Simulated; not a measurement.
# States layer by layer in Ca/Ta(110)

The density of states of Ca/Ta(110), projected onto the atoms of each layer (PBE, 6 × 6 k-points in the plane). Symbols along the top name the layers, the dashed line is the Fermi level. The brightest or darkest 1 % of values share one colour.

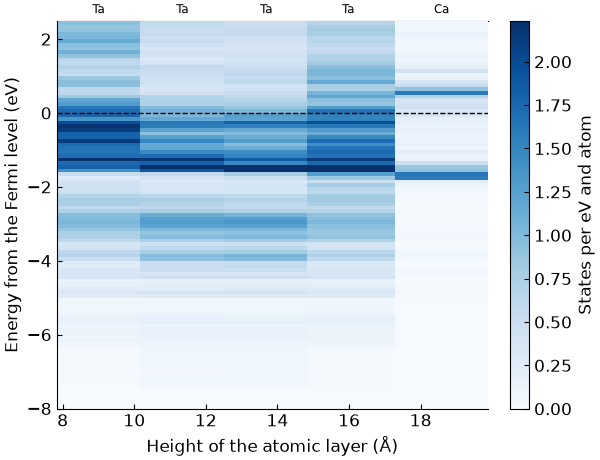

The filled Ca states in this window gather around −1.5 eV: 72 % of them lie within 0.75 eV of it. Within 1 eV of the Fermi level the Ta layer at 9.0 Å has the most states, 1.46 per eV and atom, and the Ca layer at 18.6 Å (one atom a cell, where full layers have four) the fewest, 0.39. There is one Ca atom to 31.0 Å² of surface. Ca sits on the upper face alone, in hollows; whether it would rather sit elsewhere isn't told here. The lower face is bare. Only some of the empty bands were computed, so the map stops below the last of them and may lack states near its top. Spin–orbit coupling is left out.

Run time: 9 min on 4 threads of Arm Neoverse V1, shared host (relaxation of atoms and DOS, PBE, CaTa16, 17 atoms, k-mesh 6×6×1, cutoff 420 eV).
